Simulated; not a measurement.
# States layer by layer in two layers of 1T-MnI₂

The density of states of two layers of 1T-MnI₂, projected onto the atoms of each layer (PBE-D3(BJ), 18 × 18 k-points in the plane). Symbols along the top name the layers, the dashed line is the valence edge. The brightest or darkest 1 % of values share one colour.

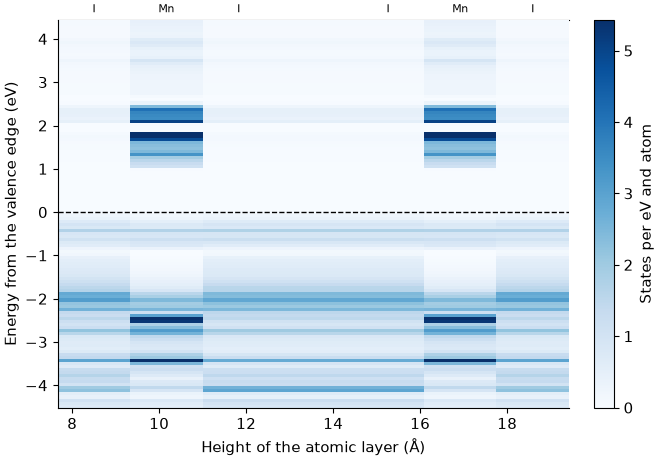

On this mesh of k-points the gap is 1.01 eV, and no layer has states in it. In the top 1 eV of the valence band the I layers at 8.5, 11.8, 15.3 and 18.6 Å have the most states per atom (0.67 per eV), in the lowest 1 eV of the conduction band the Mn layers at 10.2 and 16.9 Å (2.66). Spin–orbit coupling is left out. The sheet is a model: the run doesn't tell whether it can be made.

Values given without a source come from calculations.

The run (SCF and DOS, PBE-D3(BJ), spin-polarised, MnI2, 6 atoms, k-mesh 18×18×1, cutoff 420 eV) took 2.7 min on 4 threads of Arm Neoverse N1, shared host.
